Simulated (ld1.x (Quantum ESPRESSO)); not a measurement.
# Pseudopotential generation, with input and output: H

Hydrogen (H, Z = 1), core none, reference valence 1s0.5 (an ion of charge +0.5), valence charge 1. Computed at this level: TM potential, PW91, scalar-relativistic, made with ld1.x (Quantum ESPRESSO) 7.5.

## The input
```
 &input
   title='H', zed=1., rel=1, dft='PW91', iswitch=3,
   config='1s0.5 2p-2',
   nld=2, rlderiv=1.15, eminld=-3.0, emaxld=5.0, deld=0.02
 /
 &inputp
   pseudotype=2, tm=.true., lloc=0,
   nlcc=.false.,
   file_pseudopw='H.UPF', file_wfcaegen='ae.wfc', file_wfcncgen='nc.wfc', file_beta='beta', file_chi='chi'
 /
2
2P  2  1  -2.00   0.30  0.60  0.60  0.0
1S  1  0   0.50   0.00  1.05  1.05  0.0
 &test
   configts(1)='1s0.5'
 /
```

## Input of the test run
```
 &input
   title='H', zed=1., rel=1, dft='PW91', iswitch=2,
   config='1s0.5 2p-2'
 /
 &test
   file_pseudo='H.UPF', nconf=2,
   configts(1)='1s0.5',
   configts(2)='1s1'
 /
```

Run as:
```bash
ld1.x < H.in > H.out
```

## Output
```
     Program LD1 v.7.5
     --------------------------- All-electron run ----------------------------

     H
     scalar relativistic calculation

     atomic number is  1.00
     dft =PW91   lsd =0 sic =0 latt =0  beta=0.20 tr2=1.0E-14
     Exchange-correlation= PW91
                           (   1   4   2   2   0   0   0)
     mesh = 929 r(mesh) =  99.48432 a.u. xmin = -7.00 dx = 0.01250
     1 Ry =  13.60569312 eV, c = 137.03599908

     n l     nl                  e(Ry)          e(Ha)          e(eV)
     1 0     1S 1( 0.50)        -0.9358        -0.4679       -12.7317

     final scf error:  7.2E-15 reached in  18 iterations

     Etot =      -0.569192 Ry,      -0.284596 Ha,      -7.744251 eV

     Ekin =       0.559454 Ry,       0.279727 Ha,       7.611763 eV
     Encl =      -1.058231 Ry,      -0.529115 Ha,     -14.397966 eV
     Eh   =       0.165195 Ry,       0.082597 Ha,       2.247591 eV
     Exc  =      -0.235610 Ry,      -0.117805 Ha,      -3.205639 eV

     normalization and overlap integrals

     s(1S/1S) =  1.000000  <r> =   1.4217  <r2> =    2.7082  r(max) =   0.9394

     ------------------------ End of All-electron run ------------------------

     --------------------- Generating NC pseudopotential ---------------------

      Generating local pot.: lloc=0, matching radius rcloc =   1.0500

      Wfc   2P  rcut= 0.607  Using Troullier-Martins method

     ------------------- End of pseudopotential generation -------------------

     --------------------------- All-electron run ----------------------------

     H
     scalar relativistic calculation

     atomic number is  1.00
     dft =PW91   lsd =0 sic =0 latt =0  beta=0.20 tr2=1.0E-14
     Exchange-correlation= PW91
                           (   1   4   2   2   0   0   0)
     mesh = 929 r(mesh) =  99.48432 a.u. xmin = -7.00 dx = 0.01250
     1 Ry =  13.60569312 eV, c = 137.03599908

     n l     nl                  e(Ry)          e(Ha)          e(eV)
     1 0     1S 1( 0.50)        -0.9358        -0.4679       -12.7317

     final scf error:  7.2E-15 reached in  18 iterations

     Etot =      -0.569192 Ry,      -0.284596 Ha,      -7.744251 eV

     Ekin =       0.559454 Ry,       0.279727 Ha,       7.611763 eV
     Encl =      -1.058231 Ry,      -0.529115 Ha,     -14.397966 eV
     Eh   =       0.165195 Ry,       0.082597 Ha,       2.247591 eV
     Exc  =      -0.235610 Ry,      -0.117805 Ha,      -3.205639 eV

     normalization and overlap integrals

     s(1S/1S) =  1.000000  <r> =   1.4217  <r2> =    2.7082  r(max) =   0.9394

     ------------------------ End of All-electron run ------------------------

     Computing logarithmic derivative in   1.15462
     Computing logarithmic derivative in   1.15462
     Computing the partial wave expansion
       no projector for channel:   0
     R is outside the sphere for l=    1 j= 0.00

     ---------------------- Testing the pseudopotential ----------------------

     H
     scalar relativistic calculation

     atomic number is  1.00   valence charge is  1.00
     dft =PW91   lsd =0 sic =0 latt =0  beta=0.20 tr2=1.0E-14
     mesh = 929 r(mesh) =  99.48432 xmin = -7.00 dx = 0.01250

     n l     nl             e AE (Ry)        e PS (Ry)    De AE-PS (Ry)
     1 0     1S   1( 0.50)       -0.93576       -0.93577        0.00001

     eps = 8.9E-15  iter = 12

     Etot =      -0.569192 Ry,      -0.284596 Ha,      -7.744251 eV
     Etotps =    -0.568486 Ry,      -0.284243 Ha,      -7.734643 eV

     Ekin =       0.547841 Ry,       0.273920 Ha,       7.453753 eV
     Encl =      -1.046364 Ry,      -0.523182 Ha,     -14.236506 eV
     Ehrt =       0.164964 Ry,       0.082482 Ha,       2.244446 eV
     Ecxc =      -0.234926 Ry,      -0.117463 Ha,      -3.196336 eV

     ---------------------- End of pseudopotential test ----------------------
```

## Output of the test run (extracts)
```
     ---------------------- Testing the pseudopotential ----------------------

     H
     scalar relativistic calculation

     atomic number is  1.00   valence charge is  1.00
     dft =PW91   lsd =0 sic =0 latt =0  beta=0.20 tr2=1.0E-14
     mesh = 929 r(mesh) =  99.48432 xmin = -7.00 dx = 0.01250

     n l     nl             e AE (Ry)        e PS (Ry)    De AE-PS (Ry)
     1 0     1S   1( 0.50)       -0.93576       -0.93577        0.00001

     eps = 6.8E-15  iter = 10

     Etot =      -0.569192 Ry,      -0.284596 Ha,      -7.744251 eV
     Etotps =    -0.568486 Ry,      -0.284243 Ha,      -7.734643 eV

     Ekin =       0.547841 Ry,       0.273920 Ha,       7.453753 eV
     Encl =      -1.046364 Ry,      -0.523182 Ha,     -14.236506 eV
     Ehrt =       0.164964 Ry,       0.082482 Ha,       2.244446 eV
     Ecxc =      -0.234926 Ry,      -0.117463 Ha,      -3.196336 eV

     ---------------------- End of pseudopotential test ----------------------

     ---------------------- Testing the pseudopotential ----------------------

     H
     scalar relativistic calculation

     atomic number is  1.00   valence charge is  1.00
     dft =PW91   lsd =0 sic =0 latt =0  beta=0.20 tr2=1.0E-14
     mesh = 929 r(mesh) =  99.48432 xmin = -7.00 dx = 0.01250

     n l     nl             e AE (Ry)        e PS (Ry)    De AE-PS (Ry)
     1 0     1S   1( 1.00)       -0.48108       -0.48118        0.00010

     eps = 4.0E-15  iter = 12

     Etot =      -0.921515 Ry,      -0.460757 Ha,     -12.537848 eV
     Etotps =    -0.920481 Ry,      -0.460240 Ha,     -12.523777 eV
     dEtot_ae =      -0.352323 Ry
     dEtot_ps =      -0.351995 Ry,   Delta E=      -0.000328 Ry

     Ekin =       0.879765 Ry,       0.439882 Ha,      11.969809 eV
     Encl =      -1.874994 Ry,      -0.937497 Ha,     -25.510599 eV
     Ehrt =       0.580113 Ry,       0.290057 Ha,       7.892840 eV
     Ecxc =      -0.505364 Ry,      -0.252682 Ha,      -6.875827 eV

     ---------------------- End of pseudopotential test ----------------------
```

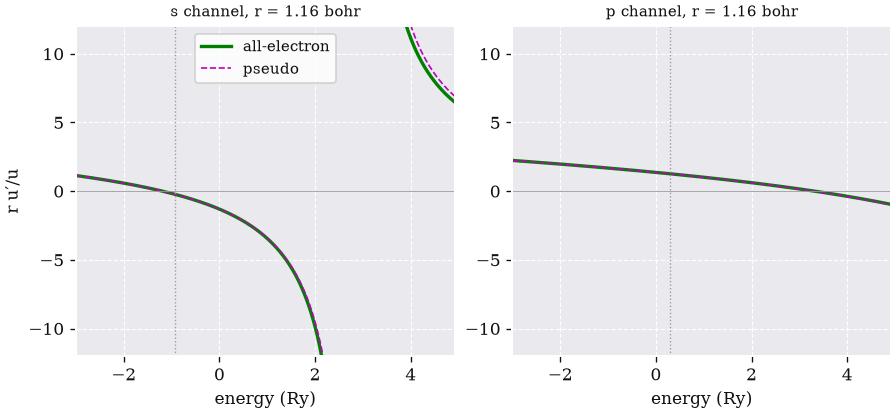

*Logarithmic derivatives r u′/u at the test radius against energy, all-electron atom (solid) and pseudo-atom (dashed). Here u = r R(r). The dotted line marks the reference energy of the channel.*

- Poles, where the radial function vanishes at the test radius: s: all-electron at 2.9 Ry, pseudo at 3.0 Ry; p: all-electron at no energy in the range, pseudo at no energy in the range.
- Zeros of the logarithmic derivative: s: all-electron -1.2 Ry, pseudo -1.2 Ry; p: all-electron 3.3 Ry, pseudo 3.3 Ry.
- Ghost states: the plot shows none: pseudo and all-electron curves have the same branches in all channels drawn. The separate test gives: no ghost state below the valence levels in the p, s, d, f channels.

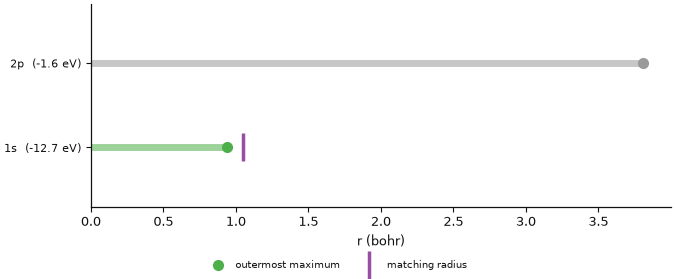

*Outer shells of the all-electron reference atom: each bar runs from the outermost node (or the nucleus) to the outermost maximum of u(r); the tick is the radius chosen for the pseudo-wave. Shells without a tick have no pseudo-wave of their own. Levels, nodes and maxima are from ld1.x, scalar-relativistic.*

- Radii against the shells: 1s: 1.05 bohr, outside the maximum.

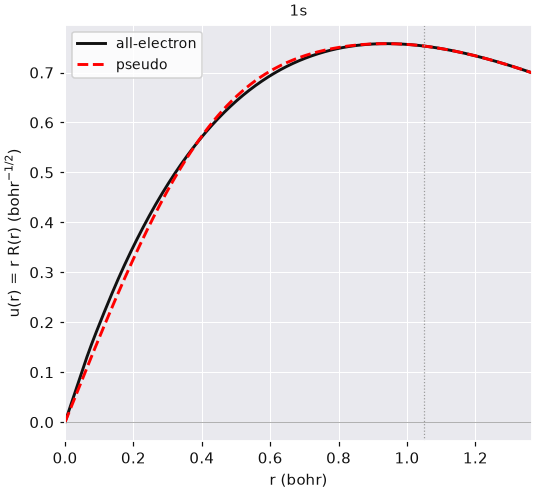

*All-electron valence functions (solid) with their pseudo partners (dashed). Dotted lines mark the matching radii.*

Pseudo-waves: 1s has no node.

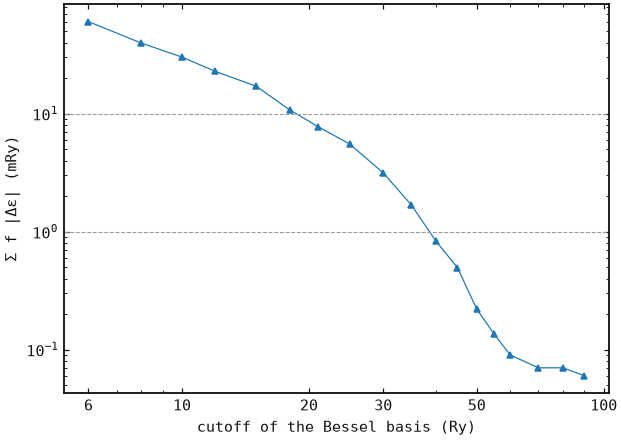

*The pseudo-atom Hamiltonian at the reference potential is diagonalised in spherical Bessel functions (20 bohr box) up to the cutoff. Curve: occupation-weighted sum of the valence levels' distances from their values at 400 Ry.*

- Cutoffs for 10 and 1 mRy in the occupation-weighted sum of levels: 21 Ry and 40 Ry, on the ladder of cutoffs that was run.
- Error at 40 Ry: about 0.83 mRy.

## Key numbers

- outcome: generated
- cutoffs needed: 21 Ry and 40 Ry (the cutoffs, on a coarse ladder, from which the occupation-weighted sum of valence levels, in a spherical-Bessel basis at the reference potential, stays within 10 and 1 mRy of its value at 400 Ry); ghost states and empty shells don't enter this sum
- ghost test: no ghost state below the valence levels in the p, s, d, f channels (spherical-Bessel basis up to 400 Ry, 20 bohr box)
- range over which the phases arctan(r u′/u) at the test radius agree within 0.05 rad (a looser test near the poles than one of phase shifts): s: over the whole range computed; p: over the whole range computed
- hardware: 1 CPU thread, shared host

Run time: the run behind this took 0.27 s (wall time) on one thread (processor not recorded).
